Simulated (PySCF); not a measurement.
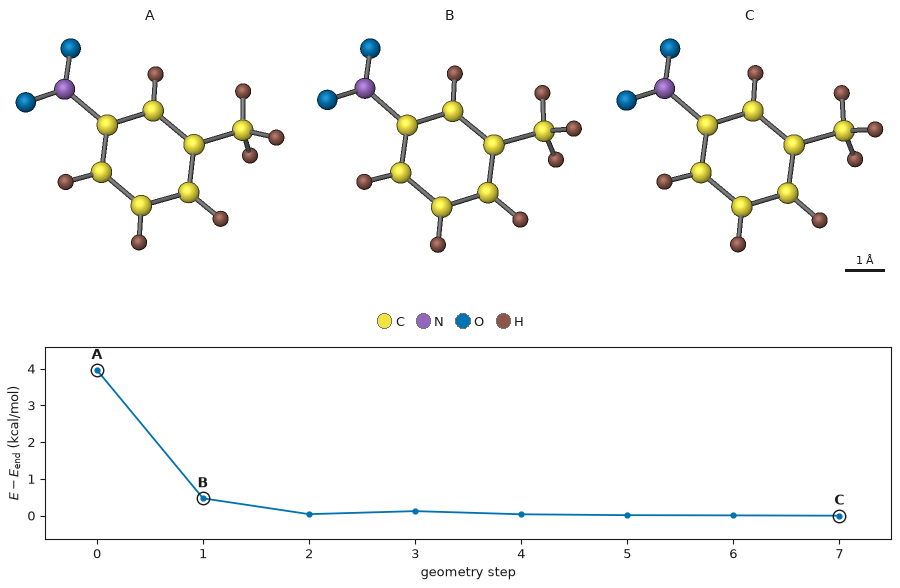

Frames of a relaxation of C7H7NO2, marked on the history of the run. A ball-and-stick model, seen at a tilt.

The start comes from GFN2-xTB. Its atoms were then displaced at random by about 0.01 Å.

Method: PySCF 2.14.0, density-fitted response routines, PBE0-D3(BJ)/def2-SVP geometry optimisation, gas phase. 

**Describe the path.**

The atom that moves furthest after the best rigid fit is an H atom (0.23 Å). By element the largest moves are H 0.23 Å, O 0.11 Å, C 0.05 Å, N 0.04 Å. Near-neighbour distances that change, for instance: C–C 1.434 → 1.393 Å, C–H 1.061 → 1.098 Å, C–C 1.358 → 1.392 Å, C–H 1.125 → 1.101 Å. Bond angles that change, for instance: H–C–H 103.3° → 107.1°, C–C–H 122.9° → 119.7°, C–C–H 117.2° → 120.0°. After 7 geometry steps the energy has fallen by 3.96 kcal/mol. From step 0 to 1: an H atom moves most (0.26 Å), energy −3.49 kcal/mol. From step 1 to 7: an O atom moves most (0.05 Å), energy −0.47 kcal/mol.

The PBE0-D3(BJ)/def2-SVP geometry optimisation behind this (17 atoms in its input) needed 1.7 min of wall time on one thread of Intel Xeon Platinum 8488C, with a peak memory of 0.73 GiB. The host was shared with other jobs, which can slow a run.
